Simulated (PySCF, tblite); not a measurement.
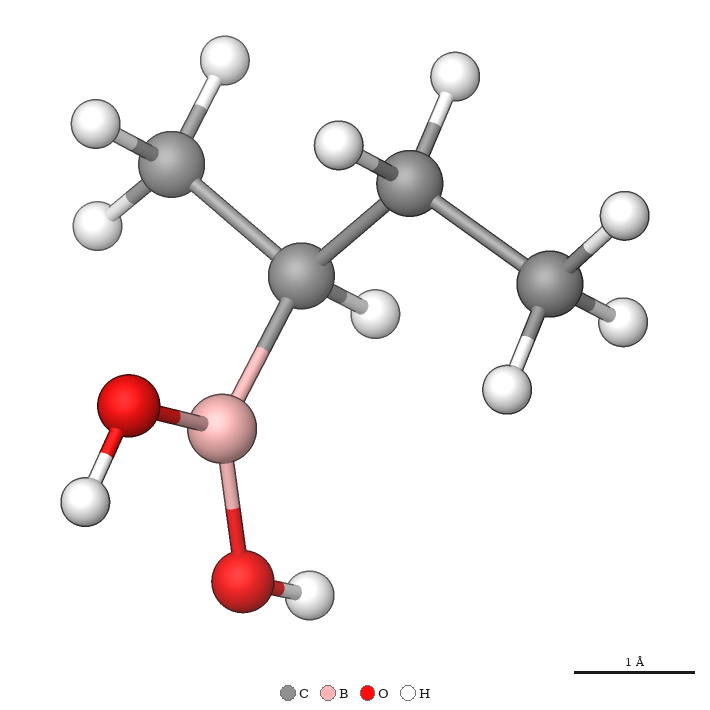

The picture shows a molecular structure as a ball-and-stick model. Every bond is drawn as one stick, whatever its order.

The computed structure is the end point of a GFN2-xTB optimisation. A GFN2-xTB frequency run at this geometry shows a minimum.

Identify the structure.

It has 18 atoms: 4 carbon, 11 hydrogen, 1 boron and 2 oxygen (C4H11BO2). Its SMILES string is `CC[C@H](C)B(O)O`. It has no ring. The point group is C1. Coordination: 4 C tetrahedral; 1 B trigonal planar; 2 O bent.

More results for the same structure follow; atom numbers are the same in all pictures, views and colours differ.

### Geometry

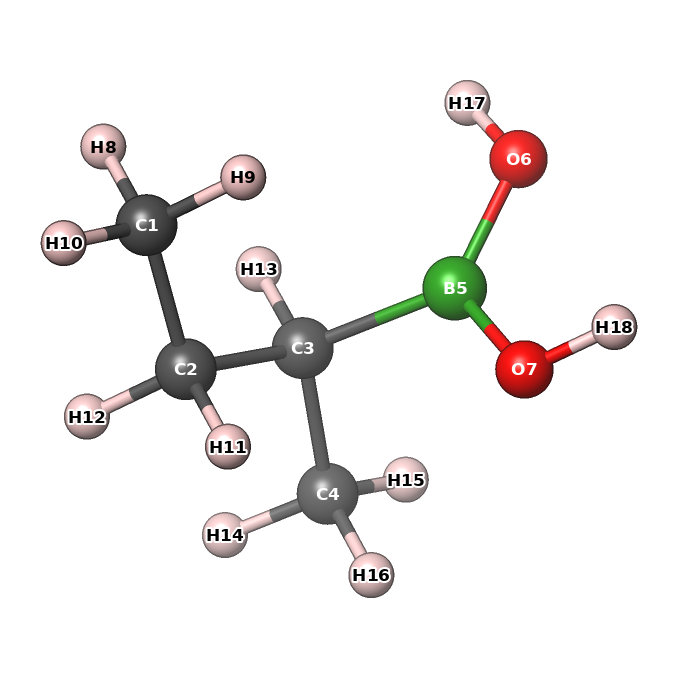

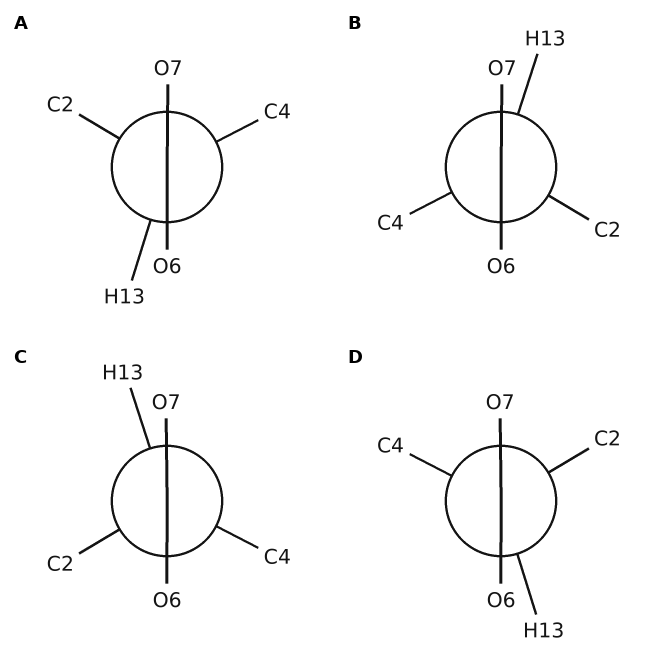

Depth is shown by fading: the farther an atom, the more it takes the colour of the background. Bonds that would overlap in a projection are set slightly apart. A GFN2-xTB frequency run at this geometry shows a minimum.

> Which Newman projection shows the view along B5–C3, with B5 in front?

D. The torsion angle O6–B5–C3–C2 is −121°, anticlinal.

### NMR shielding

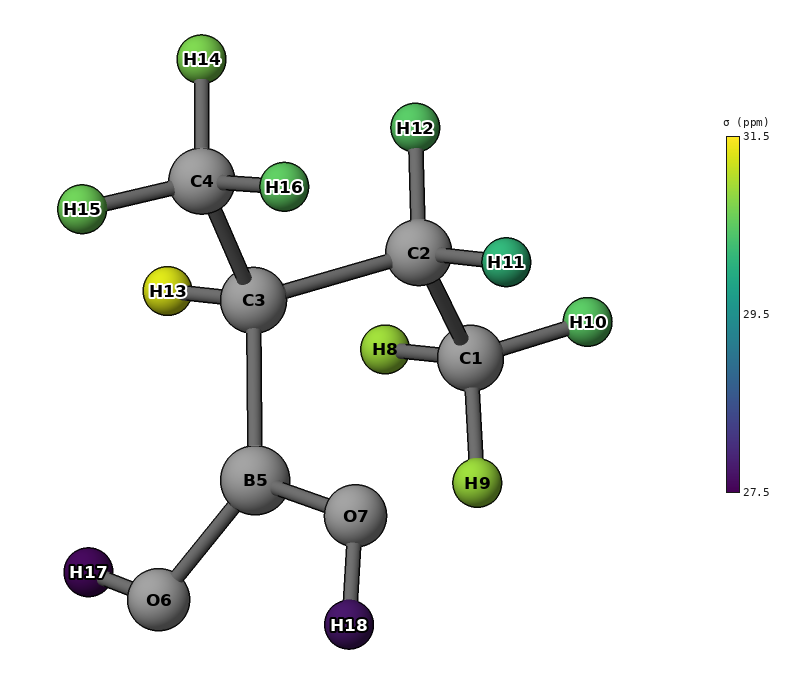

Atoms are coloured by their isotropic NMR shieldings (H only, the others grey). A GFN2-xTB frequency run at this geometry shows a minimum. Properties computed with GIAO PBE0/pcSseg-1 NMR shielding, non-relativistic, gas phase (PySCF 2.14.0).

List the isotropic NMR shieldings of the H atoms.

```tsv
atom	σ (ppm)
H8	30.92
H9	30.91
H10	30.48
H11	30.14
H12	30.46
H13	31.27
H14	30.72
H15	30.62
H16	30.50
H17	27.60
H18	27.76
```

### Dipole moment

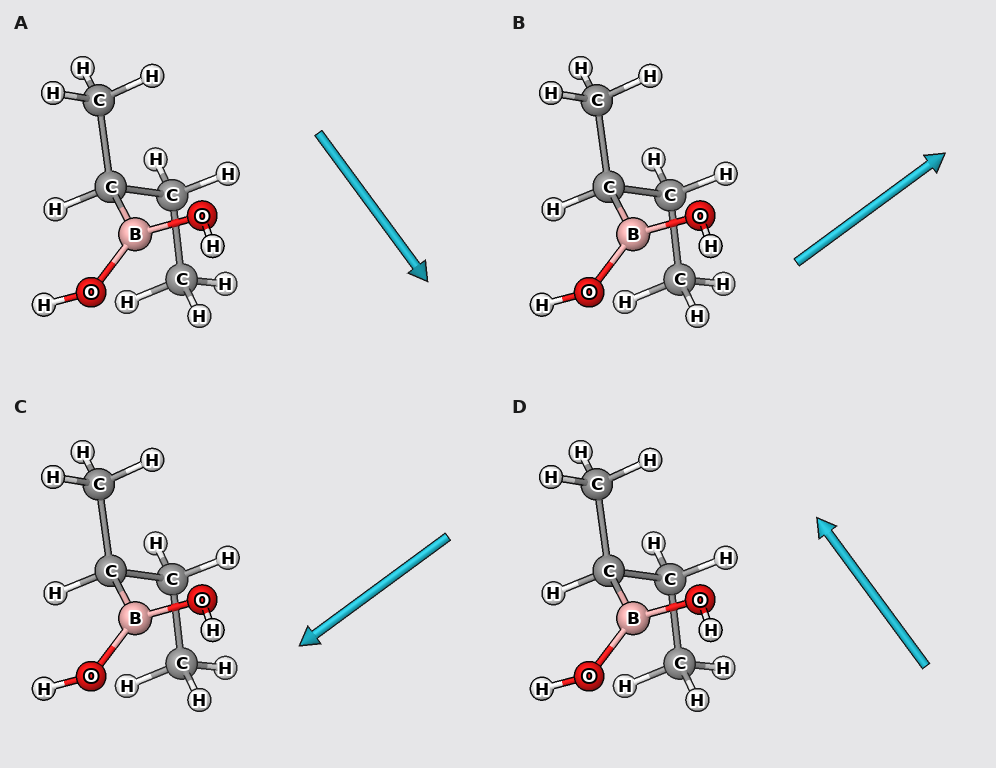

The same molecule four times, each with an arrow. A GFN2-xTB frequency run at this geometry shows a minimum. Method: PBE0/pcSseg-1, gas phase (PySCF 2.14.0).

> Which arrow points along the dipole moment, from the negative to the positive end?

C. The dipole moment is 1.33 D.

### Quadrupole coupling

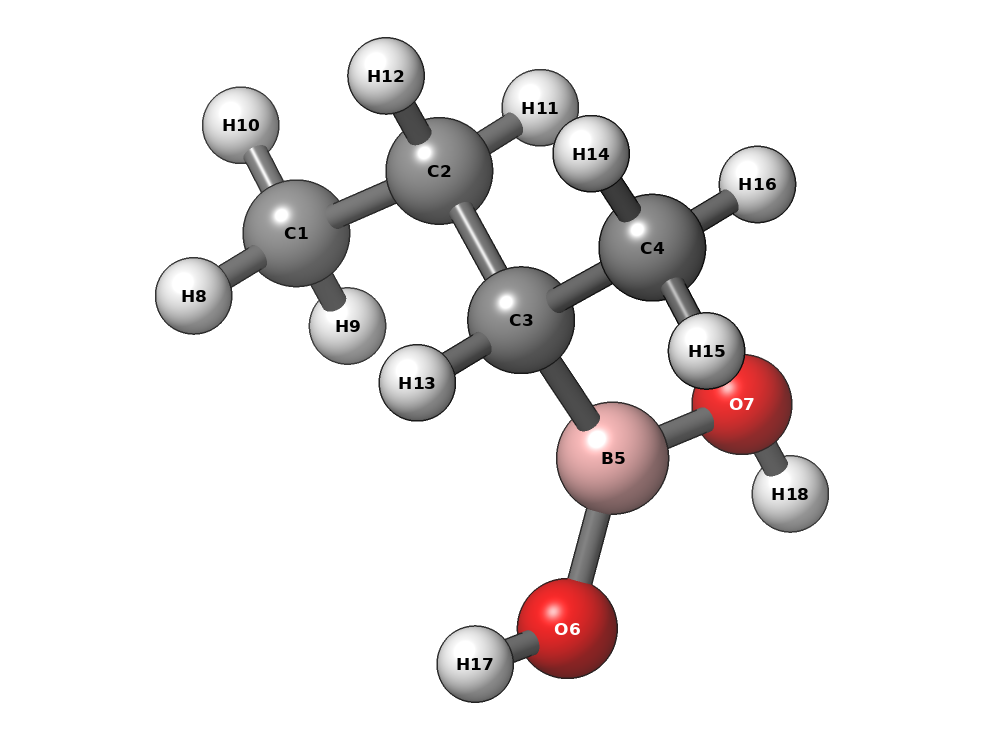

A GFN2-xTB frequency run at this geometry shows a minimum. Electric field gradients from the ground-state density, PBE0/pcSseg-1 (PySCF 2.14.0), non-relativistic apart from any core potentials.

Give the largest field-gradient component, the quadrupole coupling constant and the asymmetry for 11B at B5 (Q = 40.59 mb), 17O at O6 (Q = −25.6 mb), 17O at O7 (Q = −25.6 mb), 2H at H8 (Q = 2.86 mb), 2H at H9 (Q = 2.86 mb).

```tsv
atom	V_zz (a.u.)	e²qQ/h (MHz)	η
B5	0.364	3.47	0.39
O6	1.412	−8.49	0.13
O7	1.405	−8.45	0.12
H8	0.314	0.211	0.01
H9	0.314	0.211	0.03
```

### Bond orders

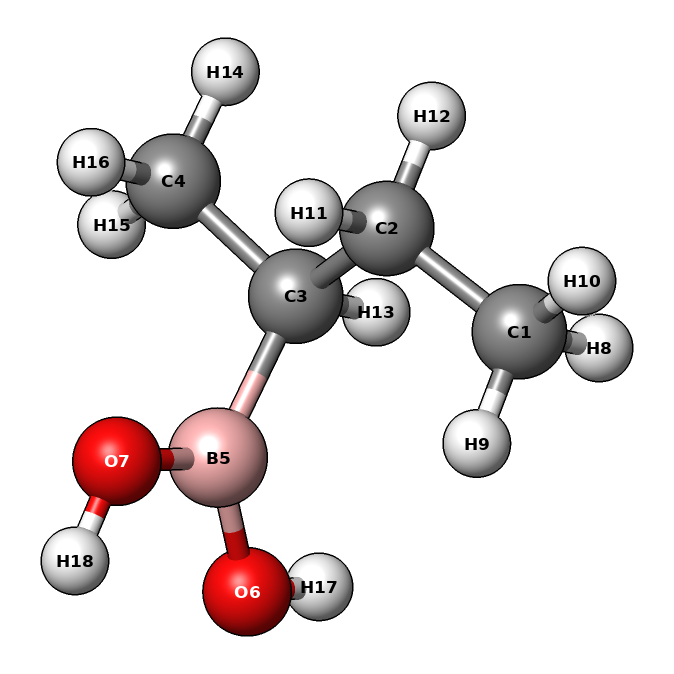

Every bond is drawn as one stick. A GFN2-xTB frequency run at this geometry shows a minimum. Level of theory: PBE0/pcSseg-1 (PySCF 2.14.0).

> Which bond between heavy atoms has the lowest Mayer bond order?

C3–B5, 0.89, at 1.612 Å.

List the Mayer bond orders of C1–C2, C2–C3, C3–C4, C3–B5, B5–O6, B5–O7 (bonds between heavy atoms, one of each equivalent set).

```
 bond  Mayer order  length (Å)
C1–C2         1.06       1.524
C2–C3         1.02       1.536
C3–C4         1.05       1.534
C3–B5         0.89       1.612
B5–O6         1.22       1.364
B5–O7         1.24       1.347
```

The geometry is semi-empirical. Around B such bond lengths and angles can be off by a tenth of an ångström or more and by several degrees, and values that hang on the shape move with them.

Wall-clock times with 18 atoms in the input: PBE0/pcSseg-1 NMR shielding in PySCF, 25 s, on one thread of Arm Neoverse V1. The times give a sense of scale. The hosts were shared, so the times are rough.
